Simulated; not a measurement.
# Layer-resolved density of states of B/Fe(100)

The density of states of B/Fe(100), projected onto the atoms of each layer (PBEsol, 5 × 5 k-points in the plane). Symbols along the top name the layers, the dashed line is the Fermi level. The brightest or darkest 1 % of values share one colour.

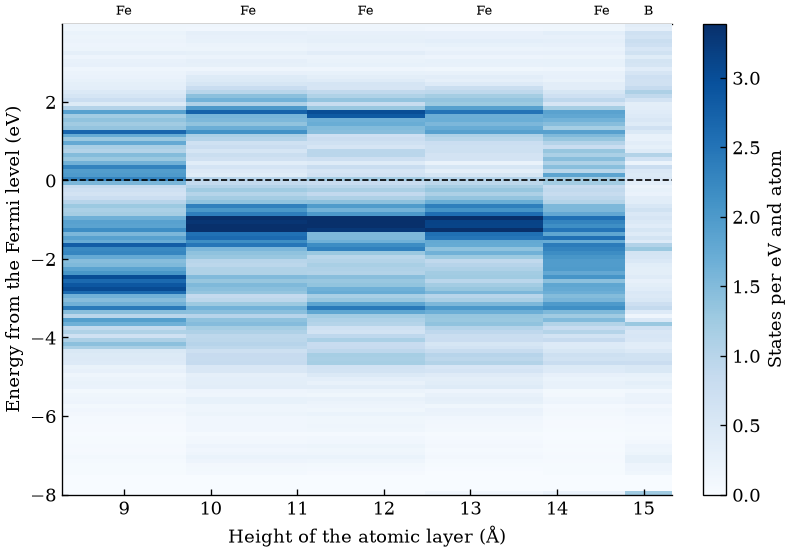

Within 1 eV of the Fermi level the Fe layer at 9.0 Å has the most states, 1.39 per eV and atom, and the B layer at 15.1 Å (one atom a cell, where full layers have four) the fewest, 0.47. There is one B atom to 32.9 Å² of surface. B sits on the upper face alone, in hollows; whether it would rather sit elsewhere isn't told here. The lower face is bare.

Unless a measurement is named, the values are calculated.

Measured cost: 9 min on 4 threads of Arm Neoverse V2, shared host (relaxation of atoms and DOS, PBEsol, spin-polarised, Fe20B, 21 atoms, k-mesh 5×5×1, cutoff 420 eV).
